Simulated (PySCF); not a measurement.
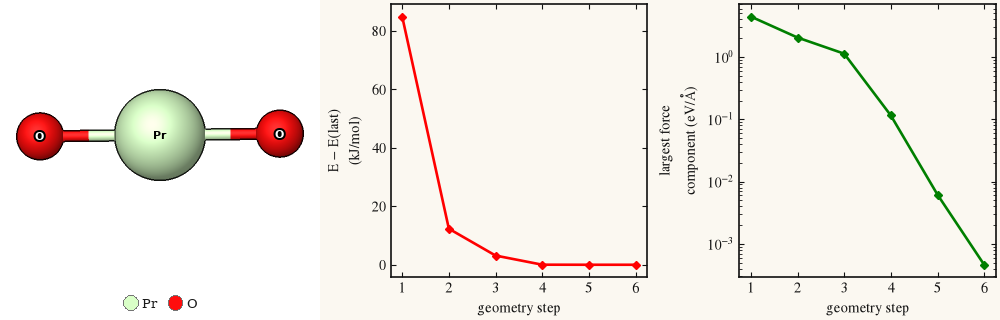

Beside the plot: the molecule at the start.

History of a geometry optimisation. The start has point group D∞h, which is kept. A held symmetry can leave a saddle point.

System: PrO2 molecule, multiplicity 2.
Method: UKS-based PBE0, Pr def2-SVP with ECP28, O def2-SVP; non-relativistic Hamiltonian with scalar-relativistic core potentials; density fitting in PySCF 2.14.0.

**How did the optimisation end?**

The optimisation met its thresholds at geometry 6, counting the start as the first. The energy fell by about 85 kJ/mol from the first step to the last. The largest force component goes from about 4.5 eV/Å at the start to 5 × 10⁻⁴ eV/Å at the end.

The PySCF run behind this (3 atoms in its input) took 24 s (wall time) on 4 threads (processor not recorded).
